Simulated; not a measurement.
Molecular dynamics of CH6ClNOSi (part 1 of 3)

System: CH6ClNOSi.
Method: RKS B3LYP-D4/cc-pVDZ.

It belongs to a series of runs on one base structure; here: dynamics from the highest image of the converged band.

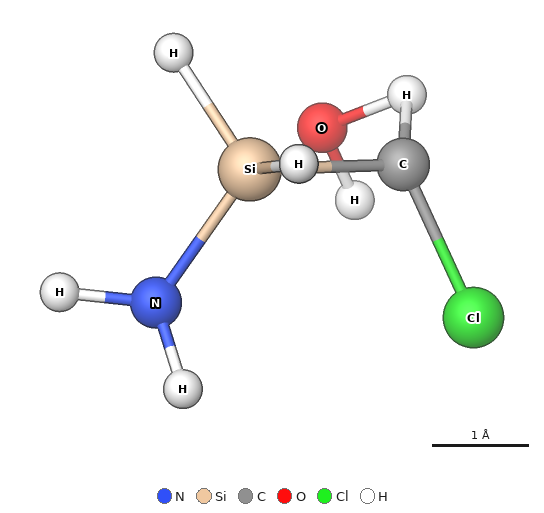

*The structure as given in the input (ball-and-stick view, seen at a tilt).*

## Input file
```yaml
crystal:
  periodic: [false, false, false]
  atoms:
    - { symbol: "N", position_ang: [-1.540644, -0.075553, -0.758989] }
    - { symbol: Si, position_ang: [0.184034, -0.034992, -1.022751] }
    - { symbol: C, position_ang: [1.134971, 0.56488, 0.519951] }
    - { symbol: O, position_ang: [0.792605, -1.025379, 1.654099] }
    - { symbol: Cl, position_ang: [0.317124, 1.926378, 1.294607] }
    - { symbol: H, position_ang: [-2.05282, 0.803086, -0.768954] }
    - { symbol: H, position_ang: [-2.067399, -0.786543, -1.260448] }
    - { symbol: H, position_ang: [0.632986, -1.417718, -1.346901] }
    - { symbol: H, position_ang: [0.646463, 0.91979, -2.089456] }
    - { symbol: H, position_ang: [1.649327, -0.343529, 1.385741] }
    - { symbol: H, position_ang: [0.368652, -0.587316, 2.413803] }
basis:
  gaussian: { orbitals: cc-pVDZ }
hamiltonian:
  xc: b3lyp
  dispersion: d4
md:
  timestep: 0.5
  n_steps: 200
  ensemble: nve
  temperature: 300.0
  initial_velocities: maxwell_boltzmann
  seed: 4596
```

Launched with:
```bash
dft run input.yaml --threads 2 --pin off --max-ram 3072MiB --backend cpu --events-out ev --progress --plain --runs-dir out
```

## Output
```
Engine: dft, x86_64-unknown-linux-gnu
Functional definition: B3LYP
  parameter a0 = 0.2
  parameter ax = 0.72
  parameter ac = 0.81
  exchange = (1 - a0 - ax)*slater_x + ax*b88_x + a0*exact_x
  correlation = (1 - ac)*vwn_rpa_c + ac*lyp_c
1184 factors; integrals over basis functions are off by at most 3.4e-4 eV
mean field evaluation 1: about -25060.4588 eV, gradient 7.0e1 eV
mean field evaluation 2: about -25032.9989 eV, gradient 1.3e2 eV
mean field evaluation 4: about -25069.9521 eV, gradient 1.0e1 eV
mean field evaluation 8: about -25070.2181 eV, gradient 4.9e-1 eV
mean field evaluation 16: about -25070.2188 eV, gradient 1.1e-4 eV
mean field -25070.21875921 eV, -921.3135461964 hartree, gradient 2.7e-5 eV, S^2 0.000000; 0 other end points of the search recorded, 0 dependent functions left out
the calculation of the forces begins
reference -25070.21902749 eV, -921.3135560554 hartree; 29, 29 occupied and 79, 79 virtual orbitals, 1184 factors
md step     0: t =     0.00 fs  T =   300.0 K  F+E_penalty+E_count = -25070.63138019 eV  E_kin = 0.349002 eV  conserved = -25070.28237820 eV  (29 SCF iters)
these checks for a lower state are left out or cut short: starts, cluster_reference, orbital_swaps, neighbouring_geometries, increment
1184 factors; integrals over basis functions are off by at most 3.4e-4 eV
mean field -25070.21379151 eV, -921.3133636367 hartree, gradient 8.7e-5 eV, S^2 0.000000; 0 other end points of the search recorded, 0 dependent functions left out
the calculation of the forces begins
reference -25070.21406006 eV, -921.3133735057 hartree; 29, 29 occupied and 79, 79 virtual orbitals, 1184 factors
md step     1: t =     0.50 fs  T =   295.9 K  F+E_penalty+E_count = -25070.62649921 eV  E_kin = 0.344207 eV  conserved = -25070.28229194 eV  (29 SCF iters, 3 dispersion substeps)
[... from here on the SCF iterations and repeated set-up lines of each step are left out, up to the last step ...]
md step     2: t =     1.00 fs  T =   284.8 K  F+E_penalty+E_count = -25070.61332512 eV  E_kin = 0.331269 eV  conserved = -25070.28205642 eV  (29 SCF iters, 3 dispersion substeps)
md step     3: t =     1.50 fs  T =   269.7 K  F+E_penalty+E_count = -25070.59555169 eV  E_kin = 0.313787 eV  conserved = -25070.28176518 eV  (29 SCF iters, 3 dispersion substeps)
md step     4: t =     2.00 fs  T =   254.6 K  F+E_penalty+E_count = -25070.57773784 eV  E_kin = 0.296206 eV  conserved = -25070.28153185 eV  (29 SCF iters, 3 dispersion substeps)
md step     5: t =     2.50 fs  T =   242.5 K  F+E_penalty+E_count = -25070.56354368 eV  E_kin = 0.282104 eV  conserved = -25070.28143928 eV  (29 SCF iters, 3 dispersion substeps)
md step     6: t =     3.00 fs  T =   234.6 K  F+E_penalty+E_count = -25070.55444754 eV  E_kin = 0.272946 eV  conserved = -25070.28150127 eV  (29 SCF iters, 3 dispersion substeps)
md step     7: t =     3.50 fs  T =   230.2 K  F+E_penalty+E_count = -25070.54952027 eV  E_kin = 0.267858 eV  conserved = -25070.28166240 eV  (29 SCF iters, 3 dispersion substeps)
md step     8: t =     4.00 fs  T =   227.3 K  F+E_penalty+E_count = -25070.54627382 eV  E_kin = 0.264442 eV  conserved = -25070.28183139 eV  (30 SCF iters, 3 dispersion substeps)
md step     9: t =     4.50 fs  T =   223.6 K  F+E_penalty+E_count = -25070.54207641 eV  E_kin = 0.260151 eV  conserved = -25070.28192578 eV  (29 SCF iters, 3 dispersion substeps)
md step    10: t =     5.00 fs  T =   217.9 K  F+E_penalty+E_count = -25070.53544924 eV  E_kin = 0.253546 eV  conserved = -25070.28190335 eV  (29 SCF iters, 3 dispersion substeps)
md step    11: t =     5.50 fs  T =   210.6 K  F+E_penalty+E_count = -25070.52673280 eV  E_kin = 0.244957 eV  conserved = -25070.28177617 eV  (30 SCF iters, 3 dispersion substeps)
md step    12: t =     6.00 fs  T =   203.1 K  F+E_penalty+E_count = -25070.51789341 eV  E_kin = 0.236286 eV  conserved = -25070.28160702 eV  (29 SCF iters, 3 dispersion substeps)
md step    13: t =     6.50 fs  T =   197.7 K  F+E_penalty+E_count = -25070.51153534 eV  E_kin = 0.230050 eV  conserved = -25070.28148539 eV  (29 SCF iters, 3 dispersion substeps)
md step    14: t =     7.00 fs  T =   196.0 K  F+E_penalty+E_count = -25070.50951050 eV  E_kin = 0.228026 eV  conserved = -25070.28148458 eV  (29 SCF iters, 3 dispersion substeps)
md step    15: t =     7.50 fs  T =   197.9 K  F+E_penalty+E_count = -25070.51179912 eV  E_kin = 0.230181 eV  conserved = -25070.28161809 eV  (32 SCF iters, 3 dispersion substeps)
md step    16: t =     8.00 fs  T =   201.6 K  F+E_penalty+E_count = -25070.51631710 eV  E_kin = 0.234493 eV  conserved = -25070.28182459 eV  (31 SCF iters, 3 dispersion substeps)
md step    17: t =     8.50 fs  T =   204.5 K  F+E_penalty+E_count = -25070.51985608 eV  E_kin = 0.237858 eV  conserved = -25070.28199828 eV  (32 SCF iters, 3 dispersion substeps)
md step    18: t =     9.00 fs  T =   204.3 K  F+E_penalty+E_count = -25070.51971954 eV  E_kin = 0.237680 eV  conserved = -25070.28204001 eV  (32 SCF iters, 3 dispersion substeps)
md step    19: t =     9.50 fs  T =   200.6 K  F+E_penalty+E_count = -25070.51526428 eV  E_kin = 0.233363 eV  conserved = -25070.28190172 eV  (30 SCF iters, 3 dispersion substeps)
md step    20: t =    10.00 fs  T =   195.2 K  F+E_penalty+E_count = -25070.50864643 eV  E_kin = 0.227039 eV  conserved = -25070.28160746 eV  (32 SCF iters, 3 dispersion substeps)
md step    21: t =    10.50 fs  T =   191.9 K  F+E_penalty+E_count = -25070.50444654 eV  E_kin = 0.223201 eV  conserved = -25070.28124550 eV  (32 SCF iters, 3 dispersion substeps)
md step    22: t =    11.00 fs  T =   195.4 K  F+E_penalty+E_count = -25070.50830195 eV  E_kin = 0.227367 eV  conserved = -25070.28093457 eV  (32 SCF iters, 3 dispersion substeps)
md step    23: t =    11.50 fs  T =   210.0 K  F+E_penalty+E_count = -25070.52507643 eV  E_kin = 0.244301 eV  conserved = -25070.28077568 eV  (31 SCF iters, 3 dispersion substeps)
md step    24: t =    12.00 fs  T =   237.7 K  F+E_penalty+E_count = -25070.55732475 eV  E_kin = 0.276518 eV  conserved = -25070.28080705 eV  (32 SCF iters, 3 dispersion substeps)
md step    25: t =    12.50 fs  T =   278.3 K  F+E_penalty+E_count = -25070.60470966 eV  E_kin = 0.323714 eV  conserved = -25070.28099572 eV  (32 SCF iters, 3 dispersion substeps)
md step    26: t =    13.00 fs  T =   329.4 K  F+E_penalty+E_count = -25070.66452324 eV  E_kin = 0.383258 eV  conserved = -25070.28126510 eV  (33 SCF iters, 3 dispersion substeps)
md step    27: t =    13.50 fs  T =   388.0 K  F+E_penalty+E_count = -25070.73291556 eV  E_kin = 0.451384 eV  conserved = -25070.28153158 eV  (32 SCF iters, 3 dispersion substeps)
md step    28: t =    14.00 fs  T =   450.9 K  F+E_penalty+E_count = -25070.80625286 eV  E_kin = 0.524529 eV  conserved = -25070.28172422 eV  (32 SCF iters, 3 dispersion substeps)
md step    29: t =    14.50 fs  T =   516.2 K  F+E_penalty+E_count = -25070.88226494 eV  E_kin = 0.600486 eV  conserved = -25070.28177852 eV  (32 SCF iters, 3 dispersion substeps)
md step    30: t =    15.00 fs  T =   584.0 K  F+E_penalty+E_count = -25070.96097809 eV  E_kin = 0.679341 eV  conserved = -25070.28163672 eV  (32 SCF iters, 3 dispersion substeps)
md step    31: t =    15.50 fs  T =   656.8 K  F+E_penalty+E_count = -25071.04539475 eV  E_kin = 0.764111 eV  conserved = -25070.28128418 eV  (31 SCF iters, 3 dispersion substeps)
md step    32: t =    16.00 fs  T =   739.7 K  F+E_penalty+E_count = -25071.14137602 eV  E_kin = 0.860537 eV  conserved = -25070.28083931 eV  (31 SCF iters, 3 dispersion substeps)
md step    33: t =    16.50 fs  T =   838.1 K  F+E_penalty+E_count = -25071.25562976 eV  E_kin = 0.975022 eV  conserved = -25070.28060781 eV  (31 SCF iters, 3 dispersion substeps)
md step    34: t =    17.00 fs  T =   954.5 K  F+E_penalty+E_count = -25071.39135582 eV  E_kin = 1.110405 eV  conserved = -25070.28095034 eV  (31 SCF iters, 3 dispersion substeps)
md step    35: t =    17.50 fs  T =  1084.5 K  F+E_penalty+E_count = -25071.54360149 eV  E_kin = 1.261631 eV  conserved = -25070.28197009 eV  (30 SCF iters, 3 dispersion substeps)
md step    36: t =    18.00 fs  T =  1216.4 K  F+E_penalty+E_count = -25071.69844700 eV  E_kin = 1.415117 eV  conserved = -25070.28333007 eV  (31 SCF iters, 3 dispersion substeps)
md step    37: t =    18.50 fs  T =  1335.5 K  F+E_penalty+E_count = -25071.83807398 eV  E_kin = 1.553605 eV  conserved = -25070.28446849 eV  (31 SCF iters, 3 dispersion substeps)
md step    38: t =    19.00 fs  T =  1430.0 K  F+E_penalty+E_count = -25071.94858014 eV  E_kin = 1.663577 eV  conserved = -25070.28500363 eV  (30 SCF iters, 3 dispersion substeps)
md step    39: t =    19.50 fs  T =  1495.8 K  F+E_penalty+E_count = -25072.02508745 eV  E_kin = 1.740164 eV  conserved = -25070.28492381 eV  (29 SCF iters, 3 dispersion substeps)
md step    40: t =    20.00 fs  T =  1536.2 K  F+E_penalty+E_count = -25072.07158208 eV  E_kin = 1.787097 eV  conserved = -25070.28448525 eV  (31 SCF iters, 3 dispersion substeps)
md step    41: t =    20.50 fs  T =  1558.4 K  F+E_penalty+E_count = -25072.09697681 eV  E_kin = 1.812986 eV  conserved = -25070.28399053 eV  (31 SCF iters, 3 dispersion substeps)
md step    42: t =    21.00 fs  T =  1570.4 K  F+E_penalty+E_count = -25072.11052900 eV  E_kin = 1.826890 eV  conserved = -25070.28363935 eV  (31 SCF iters, 3 dispersion substeps)
md step    43: t =    21.50 fs  T =  1577.7 K  F+E_penalty+E_count = -25072.11885703 eV  E_kin = 1.835378 eV  conserved = -25070.28347897 eV  (31 SCF iters, 3 dispersion substeps)
md step    44: t =    22.00 fs  T =  1583.2 K  F+E_penalty+E_count = -25072.12525569 eV  E_kin = 1.841807 eV  conserved = -25070.28344842 eV  (31 SCF iters, 3 dispersion substeps)
md step    45: t =    22.50 fs  T =  1587.9 K  F+E_penalty+E_count = -25072.13069817 eV  E_kin = 1.847249 eV  conserved = -25070.28344948 eV  (30 SCF iters, 3 dispersion substeps)
md step    46: t =    23.00 fs  T =  1592.0 K  F+E_penalty+E_count = -25072.13544382 eV  E_kin = 1.852042 eV  conserved = -25070.28340197 eV  (30 SCF iters, 3 dispersion substeps)
md step    47: t =    23.50 fs  T =  1596.3 K  F+E_penalty+E_count = -25072.14035238 eV  E_kin = 1.857073 eV  conserved = -25070.28327893 eV  (31 SCF iters, 3 dispersion substeps)
md step    48: t =    24.00 fs  T =  1602.5 K  F+E_penalty+E_count = -25072.14736792 eV  E_kin = 1.864257 eV  conserved = -25070.28311106 eV  (31 SCF iters, 3 dispersion substeps)
md step    49: t =    24.50 fs  T =  1612.7 K  F+E_penalty+E_count = -25072.15905107 eV  E_kin = 1.876074 eV  conserved = -25070.28297740 eV  (31 SCF iters, 3 dispersion substeps)
md step    50: t =    25.00 fs  T =  1628.4 K  F+E_penalty+E_count = -25072.17734648 eV  E_kin = 1.894376 eV  conserved = -25070.28297026 eV  (31 SCF iters, 3 dispersion substeps)
md step    51: t =    25.50 fs  T =  1649.6 K  F+E_penalty+E_count = -25072.20215078 eV  E_kin = 1.918998 eV  conserved = -25070.28315254 eV  (31 SCF iters, 3 dispersion substeps)
md step    52: t =    26.00 fs  T =  1673.6 K  F+E_penalty+E_count = -25072.23047269 eV  E_kin = 1.946957 eV  conserved = -25070.28351617 eV  (30 SCF iters, 3 dispersion substeps)
md step    53: t =    26.50 fs  T =  1695.8 K  F+E_penalty+E_count = -25072.25675600 eV  E_kin = 1.972767 eV  conserved = -25070.28398862 eV  (29 SCF iters, 3 dispersion substeps)
md step    54: t =    27.00 fs  T =  1710.2 K  F+E_penalty+E_count = -25072.27398380 eV  E_kin = 1.989508 eV  conserved = -25070.28447623 eV  (30 SCF iters, 3 dispersion substeps)
md step    55: t =    27.50 fs  T =  1710.6 K  F+E_penalty+E_count = -25072.27489044 eV  E_kin = 1.990002 eV  conserved = -25070.28488856 eV  (29 SCF iters, 3 dispersion substeps)
md step    56: t =    28.00 fs  T =  1691.8 K  F+E_penalty+E_count = -25072.25332746 eV  E_kin = 1.968188 eV  conserved = -25070.28513993 eV  (28 SCF iters, 3 dispersion substeps)
md step    57: t =    28.50 fs  T =  1651.0 K  F+E_penalty+E_count = -25072.20584815 eV  E_kin = 1.920714 eV  conserved = -25070.28513447 eV  (29 SCF iters, 3 dispersion substeps)
md step    58: t =    29.00 fs  T =  1589.1 K  F+E_penalty+E_count = -25072.13346319 eV  E_kin = 1.848713 eV  conserved = -25070.28475030 eV  (30 SCF iters, 3 dispersion substeps)
md step    59: t =    29.50 fs  T =  1512.6 K  F+E_penalty+E_count = -25072.04360687 eV  E_kin = 1.759723 eV  conserved = -25070.28388387 eV  (28 SCF iters, 3 dispersion substeps)
md step    60: t =    30.00 fs  T =  1434.5 K  F+E_penalty+E_count = -25071.95148663 eV  E_kin = 1.668861 eV  conserved = -25070.28262586 eV  (30 SCF iters, 3 dispersion substeps)
md step    61: t =    30.50 fs  T =  1372.5 K  F+E_penalty+E_count = -25071.87818347 eV  E_kin = 1.596719 eV  conserved = -25070.28146497 eV  (29 SCF iters, 3 dispersion substeps)
md step    62: t =    31.00 fs  T =  1342.4 K  F+E_penalty+E_count = -25071.84287165 eV  E_kin = 1.561708 eV  conserved = -25070.28116351 eV  (29 SCF iters, 3 dispersion substeps)
md step    63: t =    31.50 fs  T =  1349.0 K  F+E_penalty+E_count = -25071.85149356 eV  E_kin = 1.569350 eV  conserved = -25070.28214339 eV  (30 SCF iters, 3 dispersion substeps)
md step    64: t =    32.00 fs  T =  1381.2 K  F+E_penalty+E_count = -25071.89078022 eV  E_kin = 1.606803 eV  conserved = -25070.28397745 eV  (30 SCF iters, 3 dispersion substeps)
md step    65: t =    32.50 fs  T =  1417.5 K  F+E_penalty+E_count = -25071.93467666 eV  E_kin = 1.649012 eV  conserved = -25070.28566442 eV  (30 SCF iters, 3 dispersion substeps)
md step    66: t =    33.00 fs  T =  1437.9 K  F+E_penalty+E_count = -25071.95914569 eV  E_kin = 1.672738 eV  conserved = -25070.28640761 eV  (30 SCF iters, 3 dispersion substeps)
md step    67: t =    33.50 fs  T =  1433.9 K  F+E_penalty+E_count = -25071.95421682 eV  E_kin = 1.668167 eV  conserved = -25070.28604952 eV  (30 SCF iters, 3 dispersion substeps)
md step    68: t =    34.00 fs  T =  1411.2 K  F+E_penalty+E_count = -25071.92662766 eV  E_kin = 1.641678 eV  conserved = -25070.28494969 eV  (31 SCF iters, 3 dispersion substeps)
md step    69: t =    34.50 fs  T =  1384.7 K  F+E_penalty+E_count = -25071.89450190 eV  E_kin = 1.610851 eV  conserved = -25070.28365073 eV  (30 SCF iters, 3 dispersion substeps)
md step    70: t =    35.00 fs  T =  1372.2 K  F+E_penalty+E_count = -25071.87898813 eV  E_kin = 1.596358 eV  conserved = -25070.28263058 eV  (30 SCF iters, 3 dispersion substeps)
md step    71: t =    35.50 fs  T =  1387.9 K  F+E_penalty+E_count = -25071.89678582 eV  E_kin = 1.614599 eV  conserved = -25070.28218700 eV  (31 SCF iters, 3 dispersion substeps)
md step    72: t =    36.00 fs  T =  1438.2 K  F+E_penalty+E_count = -25071.95547733 eV  E_kin = 1.673073 eV  conserved = -25070.28240434 eV  (31 SCF iters, 3 dispersion substeps)
md step    73: t =    36.50 fs  T =  1520.7 K  F+E_penalty+E_count = -25072.05220334 eV  E_kin = 1.769034 eV  conserved = -25070.28316899 eV  (29 SCF iters, 3 dispersion substeps)
md step    74: t =    37.00 fs  T =  1625.6 K  F+E_penalty+E_count = -25072.17537771 eV  E_kin = 1.891147 eV  conserved = -25070.28423080 eV  (30 SCF iters, 3 dispersion substeps)
md step    75: t =    37.50 fs  T =  1739.1 K  F+E_penalty+E_count = -25072.30845907 eV  E_kin = 2.023158 eV  conserved = -25070.28530080 eV  (27 SCF iters, 3 dispersion substeps)
md step    76: t =    38.00 fs  T =  1846.5 K  F+E_penalty+E_count = -25072.43429010 eV  E_kin = 2.148138 eV  conserved = -25070.28615242 eV  (26 SCF iters, 3 dispersion substeps)
md step    77: t =    38.50 fs  T =  1935.7 K  F+E_penalty+E_count = -25072.53853056 eV  E_kin = 2.251859 eV  conserved = -25070.28667176 eV  (26 SCF iters, 3 dispersion substeps)
md step    78: t =    39.00 fs  T =  1998.2 K  F+E_penalty+E_count = -25072.61143990 eV  E_kin = 2.324593 eV  conserved = -25070.28684710 eV  (26 SCF iters, 3 dispersion substeps)
md step    79: t =    39.50 fs  T =  2029.9 K  F+E_penalty+E_count = -25072.64820860 eV  E_kin = 2.361496 eV  conserved = -25070.28671223 eV  (28 SCF iters, 3 dispersion substeps)
md step    80: t =    40.00 fs  T =  2030.6 K  F+E_penalty+E_count = -25072.64861886 eV  E_kin = 2.362314 eV  conserved = -25070.28630445 eV  (26 SCF iters, 3 dispersion substeps)
md step    81: t =    40.50 fs  T =  2003.7 K  F+E_penalty+E_count = -25072.61663029 eV  E_kin = 2.330968 eV  conserved = -25070.28566263 eV  (27 SCF iters, 3 dispersion substeps)
md step    82: t =    41.00 fs  T =  1955.6 K  F+E_penalty+E_count = -25072.55990514 eV  E_kin = 2.275050 eV  conserved = -25070.28485543 eV  (28 SCF iters, 3 dispersion substeps)
md step    83: t =    41.50 fs  T =  1895.3 K  F+E_penalty+E_count = -25072.48888829 eV  E_kin = 2.204888 eV  conserved = -25070.28400000 eV  (28 SCF iters, 3 dispersion substeps)
md step    84: t =    42.00 fs  T =  1832.5 K  F+E_penalty+E_count = -25072.41512771 eV  E_kin = 2.131861 eV  conserved = -25070.28326689 eV  (28 SCF iters, 3 dispersion substeps)
md step    85: t =    42.50 fs  T =  1775.7 K  F+E_penalty+E_count = -25072.34867592 eV  E_kin = 2.065800 eV  conserved = -25070.28287572 eV  (28 SCF iters, 3 dispersion substeps)
md step    86: t =    43.00 fs  T =  1729.2 K  F+E_penalty+E_count = -25072.29466389 eV  E_kin = 2.011607 eV  conserved = -25070.28305665 eV  (30 SCF iters, 3 dispersion substeps)
md step    87: t =    43.50 fs  T =  1689.9 K  F+E_penalty+E_count = -25072.24986792 eV  E_kin = 1.965915 eV  conserved = -25070.28395308 eV  (30 SCF iters, 3 dispersion substeps)
md step    88: t =    44.00 fs  T =  1646.6 K  F+E_penalty+E_count = -25072.20097957 eV  E_kin = 1.915526 eV  conserved = -25070.28545388 eV  (30 SCF iters, 3 dispersion substeps)
md step    89: t =    44.50 fs  T =  1581.8 K  F+E_penalty+E_count = -25072.12714322 eV  E_kin = 1.840188 eV  conserved = -25070.28695518 eV  (30 SCF iters, 3 dispersion substeps)
md step    90: t =    45.00 fs  T =  1480.9 K  F+E_penalty+E_count = -25072.01004288 eV  E_kin = 1.722831 eV  conserved = -25070.28721162 eV  (30 SCF iters, 3 dispersion substeps)
md step    91: t =    45.50 fs  T =  1347.6 K  F+E_penalty+E_count = -25071.85257977 eV  E_kin = 1.567690 eV  conserved = -25070.28489025 eV  (31 SCF iters, 3 dispersion substeps)
md step    92: t =    46.00 fs  T =  1217.0 K  F+E_penalty+E_count = -25071.69615381 eV  E_kin = 1.415767 eV  conserved = -25070.28038728 eV  (31 SCF iters, 3 dispersion substeps)
md step    93: t =    46.50 fs  T =  1146.3 K  F+E_penalty+E_count = -25071.61063380 eV  E_kin = 1.333490 eV  conserved = -25070.27714383 eV  (30 SCF iters, 3 dispersion substeps)
md step    94: t =    47.00 fs  T =  1173.1 K  F+E_penalty+E_count = -25071.64332624 eV  E_kin = 1.364695 eV  conserved = -25070.27863078 eV  (30 SCF iters, 3 dispersion substeps)
md step    95: t =    47.50 fs  T =  1278.9 K  F+E_penalty+E_count = -25071.77148489 eV  E_kin = 1.487850 eV  conserved = -25070.28363477 eV  (30 SCF iters, 3 dispersion substeps)
md step    96: t =    48.00 fs  T =  1402.5 K  F+E_penalty+E_count = -25071.91944418 eV  E_kin = 1.631568 eV  conserved = -25070.28787640 eV  (29 SCF iters, 3 dispersion substeps)
md step    97: t =    48.50 fs  T =  1486.9 K  F+E_penalty+E_count = -25072.01893153 eV  E_kin = 1.729814 eV  conserved = -25070.28911706 eV  (31 SCF iters, 3 dispersion substeps)
md step    98: t =    49.00 fs  T =  1509.5 K  F+E_penalty+E_count = -25072.04412840 eV  E_kin = 1.756077 eV  conserved = -25070.28805108 eV  (30 SCF iters, 3 dispersion substeps)
md step    99: t =    49.50 fs  T =  1477.6 K  F+E_penalty+E_count = -25072.00505615 eV  E_kin = 1.718899 eV  conserved = -25070.28615683 eV  (28 SCF iters, 3 dispersion substeps)
md step   100: t =    50.00 fs  T =  1411.8 K  F+E_penalty+E_count = -25071.92681459 eV  E_kin = 1.642458 eV  conserved = -25070.28435685 eV  (31 SCF iters, 3 dispersion substeps)
md step   101: t =    50.50 fs  T =  1334.3 K  F+E_penalty+E_count = -25071.83520037 eV  E_kin = 1.552248 eV  conserved = -25070.28295254 eV  (30 SCF iters, 3 dispersion substeps)
md step   102: t =    51.00 fs  T =  1263.0 K  F+E_penalty+E_count = -25071.75122571 eV  E_kin = 1.469269 eV  conserved = -25070.28195715 eV  (30 SCF iters, 3 dispersion substeps)
```

The B3LYP-D4/cc-pVDZ dynamics run behind this (11 atoms in its input) took 5.9 min (wall time) on 2 threads of Intel Xeon 6975P-C (Granite Rapids), with a peak memory of 0.27 GiB. The host was shared, so the time is rough. The program was a development build.
